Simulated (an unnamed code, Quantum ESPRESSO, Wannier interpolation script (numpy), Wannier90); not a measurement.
# free-standing triangular Mo monolayer, spacing 2.904 A in the unnamed code and in Quantum ESPRESSO with Wannier90, part 2 of 2

Aim: run one cell of free-standing triangular Mo monolayer, spacing 2.904 A through two programs and see how far the Hall conductivities agree.

unnamed code, and Quantum ESPRESSO with Wannier90; PBE, plane waves, spinors with spin–orbit coupling; Wannier interpolation.

So far. Step 4 (Berry-phase sums): On the meshes from coarse to fine the spin Hall component z:xy at 300 K reads -0.561, -0.489 and -0.454 (hbar/e) e²/h. The last step changes it by about 8 %. Step 5 (Self-consistent run, Quantum ESPRESSO): The largest moment falls to 0.13 μB, under the 0.15 μB that was set as the limit, so the next steps treat the state as non-magnetic and average over time reversal.

## (9) Interpolation on dense meshes

Level of this step: Wannier interpolation of PBE plane-wave DFT on spinors with spin-orbit coupling, PseudoDojo norm-conserving fully relativistic potentials; rigid bands, intrinsic parts; majority spin along the axis (Wannier interpolation script (numpy)).

The same sums are made on Wannier90's model.

A script takes Wannier90's subspace and gauge as they are, with no iterations of its own, and reads the exact spin matrices. Pairs of states closer than 0.02 eV are damped in the spin and orbital sums (the key broadening serves the optics alone). Meshes are rounded to multiples of the Wannier mesh, and the results are averaged over the point group, which imposes its zeros and equalities. The key l_leaves_out drops the listed p shells from the orbital operator. The cell holds 14.0 Å along the normal, vacuum included. Logs give S/cm of that cell; tables and results give the sheet's conductance, and components with a current or field along the normal have no meaning. The axis is that of the majority spin, which the programs print as a positive magnetization.

Contents of berry.in:

```
seed = w
model = wannier90
reduce_mesh = true
fermi_energy = -0.77574
temperature = 300
threads = 2
electrons = 6
meshes = 65 65 1  140 140 1  210 210 1
outer_window = -5.38 28.96
frozen_window = -5.38 2.22
l_leaves_out = 2  # p shells of the metals
broadening = 0.05
```

The run is started by

```console
> python berry.py berry.in
```

The log of the run:

```text
Wannier interpolation of Berry-phase quantities

 bands 81, functions 18, k-points 25 (5 5 1), neighbours 8
 states in the outer window: 76 to 80; frozen: 10 to 14
 subspace: Omega_I = 19.1057 A^2 [...]; least singular value of the projections 7.79e-02; [...]; share on the trial orbitals 0.9843
 total spread 32.1163 A^2
   n      centre (A)                     spread (A^2)
   1    0.0000    0.0000    7.0000     2.4460
   2    0.0000    0.0000    7.0000     2.4939
   3    0.0000    0.0000    7.0000     2.6300
   4    0.0000    0.0000    7.0000     2.6456
   5    0.0000    0.0000    7.0000     2.7405
   6    0.0000    0.0000    7.0000     2.8368
[...]
sums are averaged over 48 operations of the point group (24 with time reversal)
 Fermi level of the model for 6 electrons at 300 K: -0.7800 eV (-4 meV from the typed one)
 model ready after 1 s

 anomalous Hall conductivity at the Fermi level (S/cm)
   mesh            T = 0: yz          zx          xy    |  T: yz          zx          xy       seconds   points summed
   65   65    1          0.0         0.0         0.0  |         0.0         0.0         0.0       1.3      4225
  140  140    1          0.0         0.0         0.0  |         0.0         0.0         0.0       0.7      2000
  210  210    1          0.0         0.0         0.0  |         0.0         0.0         0.0       1.4      4225
 mesh 65 65 1: spin Hall z:xy x:yz y:zx    -160.7       2.3      -0.9; orbital    1318.9    -398.8     495.4; Nernst   0.000   0.000   0.000
 mesh 140 140 1: spin Hall z:xy x:yz y:zx    -155.0       2.1      -0.5; orbital    1329.4    -398.7     536.2; Nernst   0.000   0.000   0.000
 mesh 210 210 1: spin Hall z:xy x:yz y:zx    -145.8       2.2       0.1; orbital    1334.2    -398.7     546.4; Nernst   0.000   0.000   0.000
 largest part removed by the averaging on the shifted mesh 65 65 1 (noise of model and mesh): ahc 112, shc 1, ohc 110

 at the Fermi level, T = 300 K: states below 6.000, density of states 2.357 /eV a cell
[...]
plasma energies xx yy zz (eV):    5.138    5.138    0.000
[...]
spin Hall conductivity ((hbar/e) S/cm); rows current, columns field
   x         0.0        0.0        0.0
             0.0        0.0        2.2
             0.0       -0.1        0.0
   y         0.0        0.0       -2.2
             0.0        0.0        0.0
             0.1        0.0        0.0
   z         0.0     -145.8        0.0
           145.8        0.0        0.0
             0.0        0.0        0.0
 orbital (atom-centred) Hall conductivity ((hbar/e) S/cm); rows current, columns field
   x         0.0        0.0        0.0
             0.0        0.0     -398.7
             0.0     -546.4        0.0
   y         0.0        0.0      398.7
             0.0        0.0        0.0
           546.4        0.0        0.0
   z         0.0     1334.2        0.0
         -1334.2        0.0        0.0
             0.0        0.0        0.0
[...]
done after 4 s
```

Elapsed: 4.9 s, on 2 threads of Arm Neoverse V1, shared host; peak memory 0.16 GiB; 8.4 s of CPU time.

The model follows the run's bands within 1.5 eV of the Fermi energy to 20 meV r.m.s. and 150 meV at worst, inside the 50 and 400 meV that were set as limits.

On the meshes from coarse to fine the spin Hall component z:xy at 300 K reads -0.581, -0.560 and -0.527 (hbar/e) e²/h. The last step changes it by about 6 %, in the same direction as the step before and not much less, so it is still drifting.

## (10) Side by side

Potentials: norm-conserving in the unnamed code, norm-conserving in Quantum ESPRESSO (the same PseudoDojo files). Cutoffs 870 and 925.2 eV, self-consistent meshes 8×8×1 and 8×8×1, smearing 0.05 and 0.05 eV.

```
                                              quantity  unnamed  Quantum ESPRESSO
                spin Hall conductivity ((hbar/e) e²/h)   -0.454            -0.527
miss along the path near the Fermi energy, r.m.s. (eV)  0.02344            0.0204
```

The runs together. Table of spin Hall conductivity by shift of the Fermi energy, zero at the neutral filling; values in (hbar/e) e²/h:

```
shift of the Fermi energy (eV)  unnamed  Quantum ESPRESSO
                          -1.4   -0.262            -0.166
                          -1.2    0.447             0.463
                          -1.0    0.252             0.267
                          -0.8   -0.511            -0.294
                          -0.6   -0.663            -0.709
                          -0.4   -0.717            -0.755
                          -0.2    -1.11             -1.16
                           0.0   -0.454            -0.527
                           0.2   -0.231            -0.289
                           0.4    0.344             0.184
                           0.6    0.437             0.364
                           0.8   -0.216            -0.247
                           1.0   -0.108            -0.137
                           1.2   -0.227            -0.228
                           1.4  -0.0250           -0.0420
```

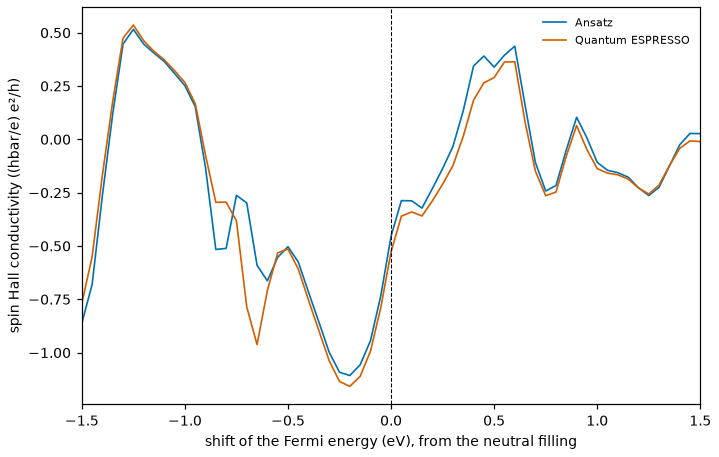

Spin Hall conductivity against shift of the Fermi energy.

## (11) By hand

The log gives -145.8 (ħ/e) × S/cm for a cell 14.00 Å high. A sheet's conductance is that value times the height: -145.8 S/cm × 14.00×10⁻⁸ cm = -2.041×10⁻⁵ S. One quantum is e²/h = 3.874×10⁻⁵ S, so the sheet carries -0.527 (ħ/e) × e²/h, whatever the vacuum.

## (12) Results

| Item | Value |
| --- | --- |
| spin Hall conductivity, the unnamed code | -0.454 (hbar/e) e²/h |
| spin Hall conductivity, Quantum ESPRESSO | -0.527 (hbar/e) e²/h |

**Reading.** The spin Hall conductivities, -0.454 and -0.527, differ by 14 % of the larger. In doubt for the unnamed code: the spin Hall value (on the coarsest mesh the averaging over the point group removed a part that isn't small against it). Over the scan the two curves (z:xy) lie furthest apart at a shift of -0.70 eV (-0.298 against -0.785), which is 42 % of the larger curve's peak. Both models are summed by one script on like meshes, so this tests the states and the Wannier functions, not the sum. The spin operators differ too: projected for the unnamed code, exact for Quantum ESPRESSO. The orbital Hall values in the logs, 4.89 and 4.82, rest on different operators (the key l_leaves_out is set in one alone) and can't be compared. Only the intrinsic part is computed; wherever there are carriers, scattering adds side-jump and skew parts of either sign. The typed moments were lost or fell under 0.15 μB, so the values are those of a state taken as non-magnetic. The atoms were not relaxed.

[Logs and program files are shortened in this print: banners, set-up blocks, solver, clock and traceback lines can be left out without a mark of their own.]

[Logs are printed without paths, hosts, clocks, repeated set-up lines and the standing remarks that a program may print on its own settings, such as how far it seeks lower states.]

[Hosts, paths, dates, database ids (printed as entryN), source tags and the programs' standing remarks are cut or masked in the printed files.]

[Where a cell is said to come from a database of computed structures, the database is the Materials Project.]

[Lattice constants of own cells that a recipe calls measured were typed without a cited source.]

[This study's Quantum ESPRESSO runs used version 7.5.]
